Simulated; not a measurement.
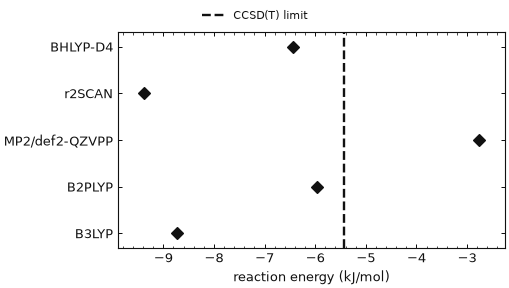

Electronic reaction energy of BSiH₂OClF₂ (OB[Si](F)(F)Cl) + C₃H₉ClSi (CC(C)[SiH2]Cl) → Si₂H₂Cl₂F₂ (F[Si](F)(Cl)[SiH2]Cl) + C₃H₉BO (CC(C)BO) (SMILES in brackets) at several levels (functionals in def2-TZVPP unless a basis is named), isolated molecules at PBE0-D4 triple-zeta geometries, minima by their frequencies, no zero-point or thermal terms. The line is frozen-core CCSD(T) at the basis limit (MP2 extrapolated from triple and quadruple zeta, plus CCSD(T) less MP2 in a smaller set). B2PLYP holds a correlation term that converges slowly with the basis, so part of the distance to the limit is basis error. No dispersion term is added to r2SCAN, B2PLYP and B3LYP. The distance of MP2/def2-QZVPP to the limit includes basis error.

> What range do the values span, the line included?

From −9.4 kJ/mol (r2SCAN) to −2.8 kJ/mol (MP2/def2-QZVPP).

> Give the values.

```csv
level,kJ/mol,less CCSD(T) limit
BHLYP-D4,−6.4,−1.0
r2SCAN,−9.4,−3.9
MP2/def2-QZVPP,−2.8,2.7
B2PLYP,−6.0,−0.5
B3LYP,−8.7,−3.3
CCSD(T) limit,−5.4,0.0
```

Known limits of this run: one conformer of each flexible molecule.
